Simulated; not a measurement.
## Molecular dynamics, with input and output: BH₂O₂F₃ (part 4 of 4)

The same run, continued: BH₂O₂F₃; RKS PBE0-D4/def2-SVP.

Geometry of the input (Å):
```
B  -0.7326  -0.1798  -0.4028
F  0.3015  -0.1560  -1.6804
F  -0.9200  -1.4271  -0.0153
F  -1.7675  0.5844  -0.7263
H  0.8106  0.3722  -0.8508
O  0.3416  0.6157  0.3267
O  1.0526  -0.1690  1.2758
H  0.9137  0.3596  2.0729
```

Trajectory as extended XYZ, continued
```
8
Properties=species:S:1:pos:R:3:forces:R:3 step=59 time_fs=29.5 energy=-12932.56302 temperature=913.1
B    -0.7044   -0.2078   -0.5587    0.9207   0.0583  -2.0751
F     0.1760   -0.1771   -1.6887   -1.1237  -0.4435  -0.2518
F    -0.8404   -1.4272   -0.0278   -0.3383   0.3326   0.1808
F    -1.7676    0.6144   -0.6845    0.3780  -0.4874   0.4224
H     1.2335    0.4691   -0.3840   -1.9769   0.5096   1.0455
O     0.4504    0.5962    0.2809    2.1396  -0.0152   0.2946
O     0.9816   -0.1352    1.3690   -0.0042  -0.0630   0.7276
H     0.4561    0.1712    2.1316    0.0048   0.1087  -0.3439
8
Properties=species:S:1:pos:R:3:forces:R:3 step=60 time_fs=30.0 energy=-12932.56773 temperature=918.4
B    -0.7030   -0.2107   -0.5703    0.7974   0.0528  -1.8021
F     0.1730   -0.1773   -1.6880   -1.0796  -0.4655  -0.4152
F    -0.8398   -1.4281   -0.0264   -0.3216   0.4345   0.0895
F    -1.7686    0.6157   -0.6829    0.4761  -0.5617   0.3912
H     1.2602    0.4826   -0.3657   -2.2575   0.5180   1.1055
O     0.4534    0.5960    0.2820    2.4006   0.0238   0.1323
O     0.9805   -0.1342    1.3703   -0.0200  -0.0993   0.8114
H     0.4495    0.1704    2.1292    0.0047   0.0974  -0.3126
8
Properties=species:S:1:pos:R:3:forces:R:3 step=61 time_fs=30.5 energy=-12932.58157 temperature=934.9
B    -0.7013   -0.2135   -0.5823    0.6326   0.0383  -1.4952
F     0.1698   -0.1776   -1.6874   -1.0150  -0.4837  -0.5960
F    -0.8392   -1.4290   -0.0250   -0.3012   0.5417  -0.0075
F    -1.7696    0.6170   -0.6813    0.5774  -0.6364   0.3561
H     1.2815    0.4973   -0.3448   -2.3891   0.5035   1.0593
O     0.4568    0.5958    0.2831    2.5236   0.0866   0.0744
O     0.9793   -0.1332    1.3717   -0.0186  -0.1434   0.8681
H     0.4429    0.1698    2.1261   -0.0098   0.0934  -0.2593
8
Properties=species:S:1:pos:R:3:forces:R:3 step=62 time_fs=31.0 energy=-12932.60578 temperature=964.2
B    -0.6995   -0.2162   -0.5946    0.4279   0.0168  -1.1527
F     0.1665   -0.1779   -1.6868   -0.9256  -0.4975  -0.7962
F    -0.8387   -1.4298   -0.0236   -0.2773   0.6524  -0.1096
F    -1.7704    0.6181   -0.6796    0.6810  -0.7111   0.3171
H     1.2971    0.5131   -0.3214   -2.3621   0.4713   0.9097
O     0.4605    0.5957    0.2843    2.4947   0.1661   0.1185
O     0.9781   -0.1322    1.3733   -0.0025  -0.1932   0.9020
H     0.4363    0.1694    2.1223   -0.0361   0.0952  -0.1887
8
Properties=species:S:1:pos:R:3:forces:R:3 step=63 time_fs=31.5 energy=-12932.63710 temperature=1002.1
B    -0.6977   -0.2190   -0.6071    0.1854  -0.0098  -0.7740
F     0.1631   -0.1782   -1.6863   -0.8084  -0.5067  -1.0180
F    -0.8382   -1.4305   -0.0222   -0.2504   0.7644  -0.2158
F    -1.7712    0.6192   -0.6778    0.7856  -0.7851   0.2740
H     1.3069    0.5301   -0.2958   -2.1624   0.4275   0.6565
O     0.4646    0.5955    0.2854    2.2965   0.2550   0.2656
O     0.9770   -0.1313    1.3750    0.0239  -0.2456   0.9192
H     0.4296    0.1692    2.1181   -0.0702   0.1003  -0.1074
8
Properties=species:S:1:pos:R:3:forces:R:3 step=64 time_fs=32.0 energy=-12932.66811 temperature=1039.0
B    -0.6958   -0.2218   -0.6198   -0.0914  -0.0396  -0.3599
F     0.1596   -0.1787   -1.6859   -0.6616  -0.5111  -1.2629
F    -0.8378   -1.4310   -0.0209   -0.2213   0.8755  -0.3250
F    -1.7719    0.6202   -0.6761    0.8895  -0.8577   0.2270
H     1.3117    0.5481   -0.2686   -1.7729   0.3798   0.2996
O     0.4691    0.5954    0.2866    1.9095   0.3445   0.5176
O     0.9758   -0.1304    1.3768    0.0548  -0.2971   0.9268
H     0.4228    0.1693    2.1137   -0.1065   0.1058  -0.0233
8
Properties=species:S:1:pos:R:3:forces:R:3 step=65 time_fs=32.5 energy=-12932.68864 temperature=1062.2
B    -0.6939   -0.2246   -0.6326   -0.3978  -0.0712   0.0873
F     0.1560   -0.1792   -1.6857   -0.4854  -0.5111  -1.5310
F    -0.8373   -1.4315   -0.0196   -0.1907   0.9834  -0.4359
F    -1.7725    0.6211   -0.6743    0.9909  -0.9278   0.1765
H     1.3121    0.5670   -0.2408   -1.1842   0.3390  -0.1545
O     0.4738    0.5954    0.2879    1.3221   0.4233   0.8703
O     0.9747   -0.1295    1.3788    0.0839  -0.3438   0.9323
H     0.4157    0.1697    2.1092   -0.1389   0.1082   0.0550
8
Properties=species:S:1:pos:R:3:forces:R:3 step=66 time_fs=33.0 energy=-12932.68898 temperature=1059.5
B    -0.6921   -0.2274   -0.6454   -0.7278  -0.1032   0.5631
F     0.1523   -0.1798   -1.6857   -0.2818  -0.5070  -1.8213
F    -0.8369   -1.4319   -0.0183   -0.1596   1.0858  -0.5469
F    -1.7729    0.6219   -0.6725    1.0880  -0.9946   0.1228
H     1.3097    0.5867   -0.2133   -0.4136   0.3186  -0.6814
O     0.4787    0.5954    0.2893    0.5507   0.4778   1.3018
O     0.9735   -0.1287    1.3809    0.1051  -0.3820   0.9423
H     0.4083    0.1703    2.1048   -0.1610   0.1047   0.1196
8
Properties=species:S:1:pos:R:3:forces:R:3 step=67 time_fs=33.5 energy=-12932.66477 temperature=1025.8
B    -0.6904   -0.2302   -0.6580   -1.0741  -0.1344   1.0614
F     0.1486   -0.1804   -1.6859   -0.0548  -0.4994  -2.1305
F    -0.8365   -1.4321   -0.0171   -0.1290   1.1804  -0.6566
F    -1.7732    0.6225   -0.6706    1.1786  -1.0570   0.0667
H     1.3064    0.6071   -0.1876    0.4666   0.3312  -1.2269
O     0.4837    0.5955    0.2909   -0.3333   0.4958   1.7595
O     0.9724   -0.1279    1.3831    0.1137  -0.4091   0.9621
H     0.4005    0.1711    2.1007   -0.1678   0.0925   0.1643
8
Properties=species:S:1:pos:R:3:forces:R:3 step=68 time_fs=34.0 energy=-12932.62170 temperature=968.6
B    -0.6890   -0.2331   -0.6703   -1.4279  -0.1639   1.5739
F     0.1449   -0.1811   -1.6864    0.1900  -0.4888  -2.4533
F    -0.8362   -1.4322   -0.0160   -0.1000   1.2649  -0.7632
F    -1.7734    0.6230   -0.6688    1.2606  -1.1138   0.0087
H     1.3042    0.6283   -0.1648    1.3096   0.3808  -1.7025
O     0.4887    0.5956    0.2928   -1.1839   0.4739   2.1557
O     0.9713   -0.1272    1.3855    0.1074  -0.4235   0.9947
H     0.3923    0.1722    2.0970   -0.1557   0.0704   0.1862
8
Properties=species:S:1:pos:R:3:forces:R:3 step=69 time_fs=34.5 energy=-12932.57552 temperature=907.6
B    -0.6879   -0.2360   -0.6823   -1.7791  -0.1905   2.0903
F     0.1413   -0.1819   -1.6873    0.4450  -0.4757  -2.7816
F    -0.8358   -1.4321   -0.0150   -0.0736   1.3375  -0.8652
F    -1.7734    0.6233   -0.6670    1.3320  -1.1642  -0.0504
H     1.3051    0.6503   -0.1461    1.9136   0.4524  -2.0025
O     0.4934    0.5959    0.2950   -1.8002   0.4276   2.3836
O     0.9702   -0.1266    1.3881    0.0865  -0.4253   1.0405
H     0.3838    0.1734    2.0938   -0.1242   0.0382   0.1852
8
Properties=species:S:1:pos:R:3:forces:R:3 step=70 time_fs=35.0 energy=-12932.54359 temperature=864.0
B    -0.6873   -0.2389   -0.6938   -2.1163  -0.2134   2.5978
F     0.1377   -0.1827   -1.6884    0.7013  -0.4604  -3.1046
F    -0.8355   -1.4318   -0.0142   -0.0508   1.3964  -0.9610
F    -1.7732    0.6236   -0.6652    1.3912  -1.2071  -0.1095
H     1.3105    0.6734   -0.1322    2.0990   0.5101  -2.0465
O     0.4979    0.5962    0.2975   -2.0032   0.3930   2.3615
O     0.9692   -0.1261    1.3908    0.0540  -0.4162   1.0974
H     0.3749    0.1747    2.0910   -0.0753  -0.0023   0.1650
8
Properties=species:S:1:pos:R:3:forces:R:3 step=71 time_fs=35.5 energy=-12932.53281 temperature=846.4
B    -0.6871   -0.2418   -0.7047   -2.4273  -0.2317   3.0811
F     0.1342   -0.1836   -1.6900    0.9485  -0.4433  -3.4088
F    -0.8351   -1.4314   -0.0134   -0.0321   1.4410  -1.0490
F    -1.7729    0.6236   -0.6634    1.4369  -1.2421  -0.1677
H     1.3210    0.6977   -0.1233    1.8073   0.5113  -1.8244
O     0.5021    0.5965    0.3004   -1.7346   0.4119   2.0773
O     0.9681   -0.1256    1.3936    0.0150  -0.3988   1.1600
H     0.3659    0.1760    2.0887   -0.0137  -0.0482   0.1316
8
Properties=species:S:1:pos:R:3:forces:R:3 step=72 time_fs=36.0 energy=-12932.53530 temperature=845.2
B    -0.6874   -0.2448   -0.7149   -2.6991  -0.2444   3.5229
F     0.1308   -0.1845   -1.6919    1.1752  -0.4249  -3.6796
F    -0.8348   -1.4308   -0.0128   -0.0180   1.4707  -1.1275
F    -1.7723    0.6235   -0.6616    1.4682  -1.2686  -0.2235
H     1.3358    0.7231   -0.1187    1.1370   0.4307  -1.4034
O     0.5060    0.5969    0.3036   -1.0931   0.5082   1.5978
O     0.9671   -0.1251    1.3966   -0.0243  -0.3762   1.2209
H     0.3569    0.1772    2.0866    0.0540  -0.0955   0.0923
8
Properties=species:S:1:pos:R:3:forces:R:3 step=73 time_fs=36.5 energy=-12932.53643 temperature=842.6
B    -0.6883   -0.2479   -0.7242   -2.9191  -0.2507   3.9056
F     0.1276   -0.1855   -1.6944    1.3697  -0.4059  -3.9017
F    -0.8345   -1.4300   -0.0123   -0.0087   1.4858  -1.1951
F    -1.7716    0.6232   -0.6599    1.4849  -1.2864  -0.2756
H     1.3533    0.7496   -0.1175    0.2824   0.2727  -0.8901
O     0.5097    0.5974    0.3070   -0.2722   0.6755   1.0305
O     0.9660   -0.1248    1.3998   -0.0575  -0.3514   1.2717
H     0.3481    0.1782    2.0848    0.1205  -0.1397   0.0548
8
Properties=species:S:1:pos:R:3:forces:R:3 step=74 time_fs=37.0 energy=-12932.52664 temperature=826.7
B    -0.6899   -0.2510   -0.7327   -3.0758  -0.2496   4.2123
F     0.1245   -0.1865   -1.6973    1.5208  -0.3872  -4.0614
F    -0.8341   -1.4290   -0.0120   -0.0041   1.4867  -1.2505
F    -1.7707    0.6228   -0.6581    1.4867  -1.2953  -0.3227
H     1.3714    0.7766   -0.1184   -0.5661   0.0638  -0.3812
O     0.5134    0.5980    0.3106    0.5384   0.8851   0.4737
O     0.9650   -0.1244    1.4032   -0.0786  -0.3268   1.3042
H     0.3395    0.1788    2.0831    0.1787  -0.1767   0.0256
8
Properties=species:S:1:pos:R:3:forces:R:3 step=75 time_fs=37.5 energy=-12932.50657 temperature=798.1
B    -0.6922   -0.2542   -0.7403   -3.1596  -0.2403   4.4293
F     0.1217   -0.1876   -1.7008    1.6189  -0.3701  -4.1479
F    -0.8338   -1.4278   -0.0118   -0.0040   1.4737  -1.2926
F    -1.7696    0.6222   -0.6565    1.4735  -1.2952  -0.3640
H     1.3881    0.8037   -0.1202   -1.2826  -0.1630   0.0626
O     0.5172    0.5987    0.3143    1.2137   1.1028  -0.0097
O     0.9639   -0.1242    1.4068   -0.0823  -0.3043   1.3124
H     0.3314    0.1790    2.0814    0.2225  -0.2035   0.0099
8
Properties=species:S:1:pos:R:3:forces:R:3 step=76 time_fs=38.0 energy=-12932.48458 temperature=767.3
B    -0.6952   -0.2574   -0.7468   -3.1639  -0.2221   4.5471
F     0.1191   -0.1887   -1.7047    1.6573  -0.3555  -4.1541
F    -0.8335   -1.4265   -0.0118   -0.0083   1.4470  -1.3204
F    -1.7684    0.6215   -0.6549    1.4450  -1.2856  -0.3986
H     1.4018    0.8304   -0.1219   -1.8106  -0.3808   0.4157
O     0.5211    0.5996    0.3179    1.6976   1.3004  -0.3925
O     0.9628   -0.1239    1.4106   -0.0647  -0.2853   1.2926
H     0.3238    0.1787    2.0798    0.2477  -0.2180   0.0103
8
Properties=species:S:1:pos:R:3:forces:R:3 step=77 time_fs=38.5 energy=-12932.47129 temperature=747.4
B    -0.6988   -0.2606   -0.7523   -3.0856  -0.1943   4.5613
F     0.1166   -0.1899   -1.7092    1.6326  -0.3446  -4.0777
F    -0.8332   -1.4249   -0.0119   -0.0167   1.4066  -1.3332
F    -1.7669    0.6206   -0.6533    1.4010  -1.2663  -0.4261
H     1.4110    0.8561   -0.1226   -2.1394  -0.5710   0.6739
O     0.5253    0.6007    0.3215    1.9797   1.4592  -0.6696
O     0.9617   -0.1238    1.4145   -0.0236  -0.2700   1.2438
H     0.3169    0.1779    2.0782    0.2519  -0.2196   0.0276
8
Properties=species:S:1:pos:R:3:forces:R:3 step=78 time_fs=39.0 energy=-12932.47516 temperature=749.3
B    -0.7032   -0.2639   -0.7568   -2.9255  -0.1567   4.4727
F     0.1144   -0.1911   -1.7142    1.5457  -0.3380  -3.9208
F    -0.8329   -1.4232   -0.0123   -0.0289   1.3523  -1.3305
F    -1.7653    0.6195   -0.6518    1.3413  -1.2366  -0.4463
H     1.4152    0.8804   -0.1216   -2.2776  -0.7215   0.8419
O     0.5297    0.6020    0.3250    2.0685   1.5672  -0.8448
O     0.9606   -0.1236    1.4186    0.0413  -0.2577   1.1679
H     0.3106    0.1766    2.0767    0.2352  -0.2089   0.0599
8
Properties=species:S:1:pos:R:3:forces:R:3 step=79 time_fs=39.5 energy=-12932.50003 temperature=777.5
B    -0.7082   -0.2672   -0.7603   -2.6882  -0.1095   4.2868
F     0.1124   -0.1923   -1.7197    1.4006  -0.3360  -3.6902
F    -0.8325   -1.4213   -0.0128   -0.0445   1.2836  -1.3119
F    -1.7635    0.6182   -0.6504    1.2657  -1.1961  -0.4591
H     1.4138    0.9030   -0.1187   -2.2361  -0.8223   0.9248
O     0.5345    0.6035    0.3283    1.9750   1.6149  -0.9228
O     0.9596   -0.1235    1.4229    0.1278  -0.2469   1.0687
H     0.3048    0.1748    2.0754    0.1997  -0.1877   0.1038
8
Properties=species:S:1:pos:R:3:forces:R:3 step=80 time_fs=40.0 energy=-12932.54433 temperature=830.1
B    -0.7137   -0.2705   -0.7628   -2.3818  -0.0533   4.0133
F     0.1106   -0.1936   -1.7256    1.2051  -0.3385  -3.3961
F    -0.8322   -1.4193   -0.0134   -0.0632   1.2002  -1.2771
F    -1.7615    0.6169   -0.6490    1.1742  -1.1439  -0.4647
H     1.4072    0.9234   -0.1135   -2.0196  -0.8626   0.9235
O     0.5395    0.6053    0.3315    1.7042   1.5918  -0.9043
O     0.9585   -0.1235    1.4274    0.2311  -0.2350   0.9515
H     0.2995    0.1725    2.0743    0.1499  -0.1586   0.1539
```

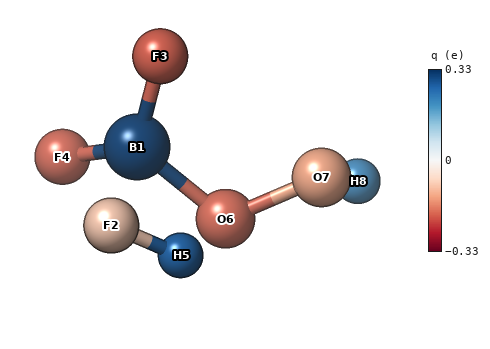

**Figure 1.** Mulliken charges, as the colour of each atom (ball-and-stick view, seen at a tilt; atoms are numbered from 1 in the order of the input). By element: B +0.31, F −0.20 to −0.08, H +0.22 to +0.27 and O −0.19 to −0.13 e.

Cost: the run behind this (8 atoms in its input) needed 3.1 min (wall time) on 4 threads of Intel Xeon at 2.5 GHz. The command was `dft run in.yaml --threads 4 --pin off --events-out ev --progress --plain --max-ram 9574MiB`. The host was shared, so the time is rough. The program was a development build.
